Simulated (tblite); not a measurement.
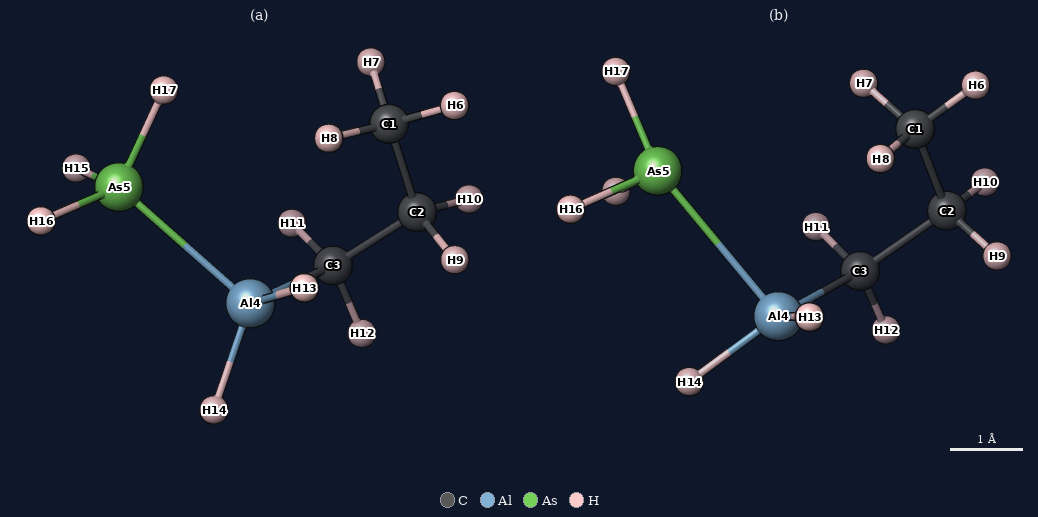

The structure of C3H12AlAs before (left) and after (right) a relaxation, at one scale.

Style: ball-and-stick. Shown at a tilt.

These are results of GFN2-xTB geometry optimisation, gas phase in tblite, not measurements. 

Q: Describe what moved and what it gained.

A: The largest move after the best rigid fit is that of H17, 1.03 Å. By element the largest moves are H 1.03 Å, As 0.39 Å, Al 0.24 Å, C 0.16 Å. Near-neighbour distances that change, for instance: Al4–As5 2.452 → 2.642 Å, As5–H15 1.585 → 1.488 Å, As5–H16 1.564 → 1.483 Å, Al4–H13 1.636 → 1.563 Å. Among the angles between lasting bonds that change: Al4–As5–H17 106.5° → 162.8°, As5–Al4–H14 112.7° → 87.3°, H15–As5–H16 112.4° → 90.4°. The energy falls by 1.550 eV in 149 geometry steps.

The GFN2-xTB geometry optimisation behind this (17 atoms in its input) took 0.79 s of wall time on one thread of Arm Neoverse V2, with a peak memory of 0.18 GiB. The host was shared, so the time is rough.
